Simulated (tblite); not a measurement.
# Energy and gradient calculation, with input and output: CH$_{8}$InN

- system: CH$_{8}$InN, SMILES C[NH2+][InH3-]
- method: GFN2-xTB, R-SCC (tblite 0.8.0)

The geometry comes from this level: GFN2-xTB.

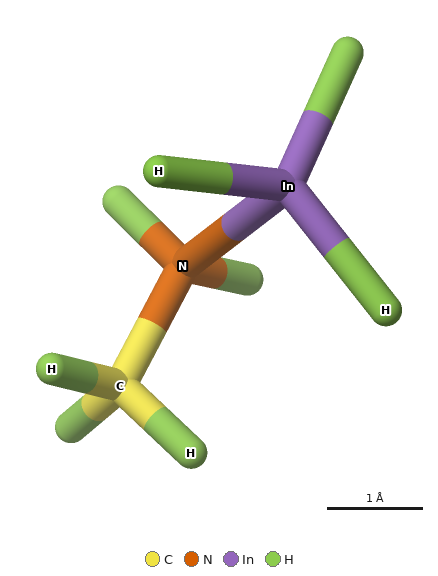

Figure 1. The structure (stick view, seen at a tilt). Sticks mark near contacts. Bond lengths as drawn: C–H 1.09 Å, C–N 1.46 Å, H–In 1.69 Å, H–N 1.02 Å and In–N 2.34 Å.

Input file (xtb_job.py)
```python
"""GFN2-xTB energy and gradient with ASE"""
import json
import numpy as np
from ase import Atom, Atoms
from tblite.ase import TBLite
from ase.units import Hartree
from ase.units import Debye

molecule = Atoms([
    Atom("C", (1.170420, -0.818710, 0.107630)),
    Atom("N", (0.500080, 0.429520, 0.473550)),
    Atom("In", (-1.628390, 0.518170, -0.491450)),
    Atom("H", (1.250160, -0.868060, -0.979260)),
    Atom("H", (2.168190, -0.906040, 0.549530)),
    Atom("H", (0.554000, -1.656450, 0.436680)),
    Atom("H", (1.058750, 1.225250, 0.168170)),
    Atom("H", (0.422140, 0.496290, 1.487400)),
    Atom("H", (-1.148090, 0.425220, -2.106450)),
    Atom("H", (-2.256160, -0.871330, 0.234730)),
    Atom("H", (-2.091110, 2.026140, 0.119470)),
])
start = molecule.get_positions()

molecule.calc = TBLite(
    method="GFN2-xTB",
    charge=0,
    multiplicity=1,
    accuracy=0.1,
    verbosity=0,
)
print(f"Potential energy: {molecule.get_potential_energy() / Hartree:.6f} Eh")
print(f"Dipole: {np.linalg.norm(molecule.get_dipole_moment()) / Debye:.4f} D")
for a, q in zip(molecule, molecule.get_charges()):
    print(f"{a.symbol}{a.index + 1} {q:+.4f}")
print("Forces (eV/angstrom):")
for a, F in zip(molecule, molecule.get_forces()):
    print(f"{a.symbol:<2} {F[0]:11.6f} {F[1]:11.6f} {F[2]:11.6f}")
json.dump(dict(energy=molecule.get_potential_energy(), forces=molecule.get_forces().tolist(), dipole=molecule.get_dipole_moment().tolist(), charges=molecule.get_charges().tolist(),
               symbols=molecule.get_chemical_symbols(), start=start.tolist(), final=molecule.positions.tolist()), open("results.json", "w"))
```

Run on 1 thread of Intel Xeon @ 2.50GHz (Skylake/Cascade Lake), 189 GiB of memory available, shared host.

Command:
```bash
python xtb_job.py
```

What the program printed
```
Potential energy: -10.317165 Eh
Dipole: 5.5843 D
C1 -0.0358
N2 -0.2133
In3 -0.0384
H4 +0.0788
H5 +0.0456
H6 +0.0793
H7 +0.1848
H8 +0.1850
H9 -0.0961
H10 -0.0964
H11 -0.0935
Forces (eV/angstrom):
C     0.001133   -0.002654   -0.003782
N     0.000681    0.002630   -0.001613
In   -0.003853    0.001474    0.004418
H    -0.001981    0.000383    0.003548
H    -0.002884    0.001529   -0.002095
H     0.000060    0.000351    0.000118
H    -0.001080   -0.001627    0.002228
H     0.001427   -0.000088    0.001945
H     0.008263   -0.002031   -0.013564
H     0.000245    0.000536    0.004927
H    -0.002011   -0.000503    0.003871
```

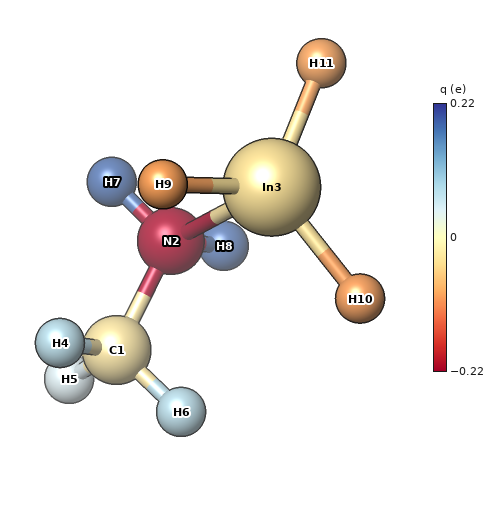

Figure 2. Mulliken charges, as the colour of each atom (ball-and-stick view, seen at a tilt; atoms are numbered from 1 in the order of the input). By element: C −0.04, N −0.21, In −0.04 and H −0.10 to +0.19 e.

Results in brief

```tsv
quantity	value
outcome	converged
total energy	−10.317165 hartree
largest force	0.016 eV/Å
dipole moment	5.58 D
wall time	0.54 s
peak memory	0.067 GiB
```
